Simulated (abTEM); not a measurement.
# High-resolution microscope picture of Fe₃Ge along [001]

Fe₃Ge in the cubic space group Pm3̄m, a = 3.648 Å. Simulated picture (abTEM, multislice) for a parallel beam of 200 keV electrons through 18 Å of crystal, with a spherical aberration of −15 µm and a 35 mrad aperture. Underfocus counts as positive. On the right, the intensity at the marked columns in five pictures at separate settings of the focus.

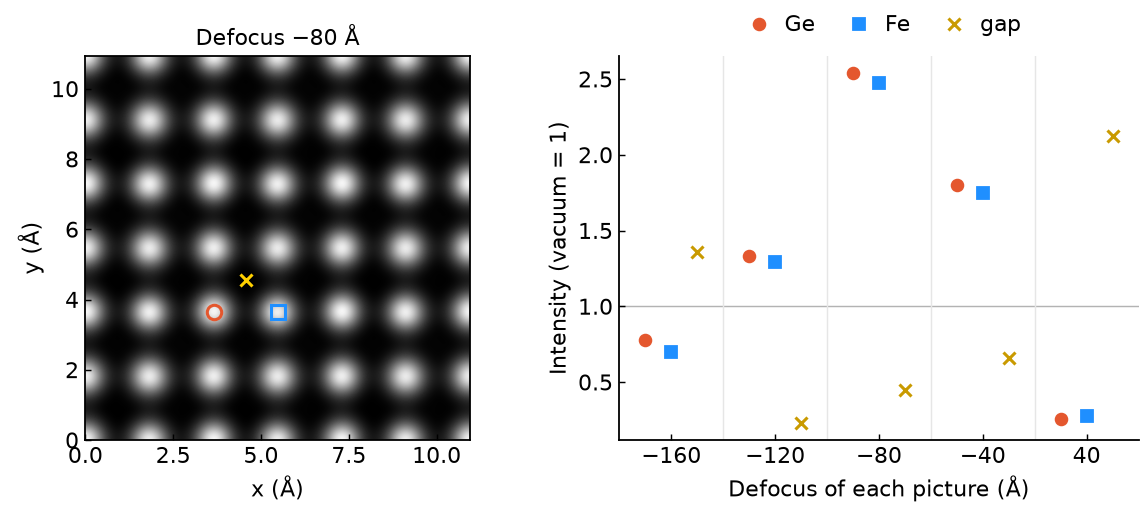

The Ge column is dark at a defocus of 40 Å (0.26 of the vacuum level) and bright at −80 Å (2.54). So a spot's brightness alone doesn't tell whether an atom sits there. In the picture shown, the darkest of these places is the gap between the columns (0.45) and the brightest the Ge column (2.54). The structure is taken as given: this run doesn't tell whether it is the form that the compound takes at room conditions.

The run (abTEM, HRTEM image, Fe3Ge) took 7.5 s on 1 thread of Arm Neoverse N1, shared host.
